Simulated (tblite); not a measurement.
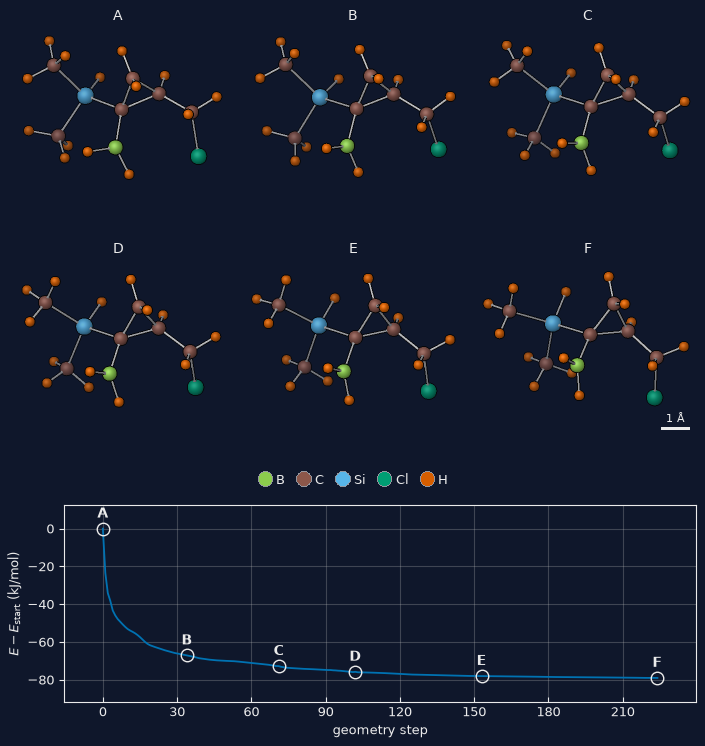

Frames of a relaxation of C₆H₁₄BClSi, marked on the history of the run. A ball-and-stick model, seen at a tilt.

All numbers below come from GFN2-xTB geometry optimisation, gas phase in tblite 0.8.0. 

> What happens along the run?

An H atom moves most after the best rigid fit: 1.66 Å. By element the largest moves are H 1.66 Å, B 0.86 Å, Cl 0.81 Å, C 0.80 Å, Si 0.34 Å. Near-neighbour distances that change, for instance: C–Si 1.844 → 1.916 Å, B–C 1.592 → 1.541 Å, C–Si 1.857 → 1.899 Å, C–H 1.126 → 1.086 Å. Among the angles between lasting bonds that change: B–C–C 115.1° → 124.3°, Si–C–C 121.2° → 113.9°, C–Si–H 112.2° → 106.3°. Among other motions, torsion angles change about C–Si by about 50°, C–Si by about 50°, C–Si by about 45°. The energy falls by 79.0 kJ/mol in 224 geometry steps. From step 0 to 34: the Cl atom moves most (0.59 Å), energy −67.1 kJ/mol. From step 34 to 71: H atoms move most (0.66 Å), energy −5.63 kJ/mol. From step 71 to 102: an H atom moves most (0.62 Å), energy −3.02 kJ/mol. From step 102 to 153: an H atom moves most (0.41 Å), energy −2.24 kJ/mol. From step 153 to 224: an H atom moves most (0.47 Å), energy −1.00 kJ/mol.

```
step  E − E(0), kJ/mol
   0              0.00
   1            -23.42
   2            -34.12
   3            -38.20
   4            -43.32
   5            -45.90
   6            -47.85
   7            -49.25
   8            -50.65
   9            -51.96
  10            -53.11
  21            -62.63
  33            -66.84
  44            -69.48
  55            -70.41
  66            -71.91
  78            -74.00
  89            -74.67
 100            -75.80
 111            -76.32
 123            -77.10
 134            -77.51
 145            -77.91
 156            -78.05
 168            -78.21
 179            -78.48
 190            -78.62
 201            -78.74
 213            -78.87
 224            -79.02
```

The GFN2-xTB geometry optimisation behind this (23 atoms in its input) took 3.9 s of wall time on one thread of Arm Neoverse N1, with a peak memory of 0.18 GiB. The host was shared, so the time is rough.
